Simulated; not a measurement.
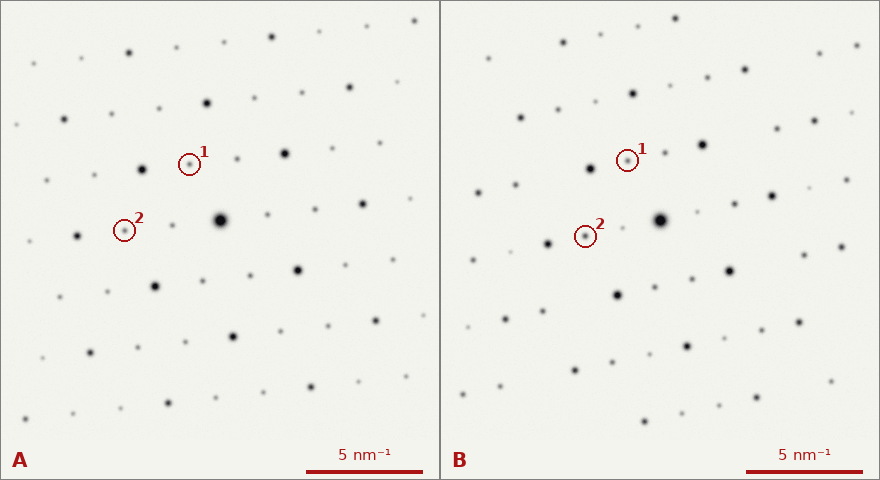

Kinematic electron diffraction patterns (120 kV, B = 0.5 Å², same scale) along [011] of the run's own cell, for the start and the end of one relaxation of ScTl2 with the program, DFT PBE, scalar-relativistic, plane waves, PAW. k mesh 16×16×16. The start is a generated model structure, and the relaxation ends in the nearest stationary point of its symmetry, not necessarily the ground state. Spot 1 is -1 0 0 and spot 2 is -2 -2 2 in both.

Start structure:

```
CELL_PARAMETERS angstrom
-1.96752 1.96752 4.82658
1.96752 -1.96752 4.82658
1.96752 1.96752 -4.82658
ATOMIC_POSITIONS crystal
Sc 0.00000 0.00000 0.00000
Tl 0.66500 0.66500 0.00000
Tl 0.33500 0.33500 0.00000
```

Which pattern belongs to the start structure, and which to the relaxed one?

A is the start: its cell gives d(1) = 3.644 Å, d(2) = 2.413 Å and an angle of 67.8°. B is the relaxed structure, with d(1) = 3.430 Å (-5.9 %), d(2) = 3.025 Å (+25.3 %) and 73.5°.

Name reflections whose intensity changes strongly on relaxation.

2 3 -3 fades out of sight; 4 3 -3 goes from 2.5 to 8.5 % of the strongest spot; 2 2 -2 goes from 5.5 to 13 % of the strongest spot.

What did the relaxation do to the structure and the energy?

The volume changed by +3.5 % to 25.79 Å³ an atom; with the mean shift removed, the atoms moved by up to 0.08 Å relative to the cell; the space group stayed I4/mmm (No. 139); the free energy fell by 76 meV an atom. Relaxed cell: a = 6.557 Å, b = 6.557 Å, c = 6.557 Å, α = 148.35°, β = 148.35°, γ = 45.37°.

The PBE cell relaxation behind this (3 atoms in its input) took 3.5 min (wall time) on one thread of Intel Xeon 6975P-C (Granite Rapids), with a peak memory of 0.78 GiB. Command: `dft run input.yaml --threads 1 --pin off --max-ram 2560MiB --backend cpu --events-out ev --progress --plain --runs-dir out`. The host was shared, and the program was a development build.
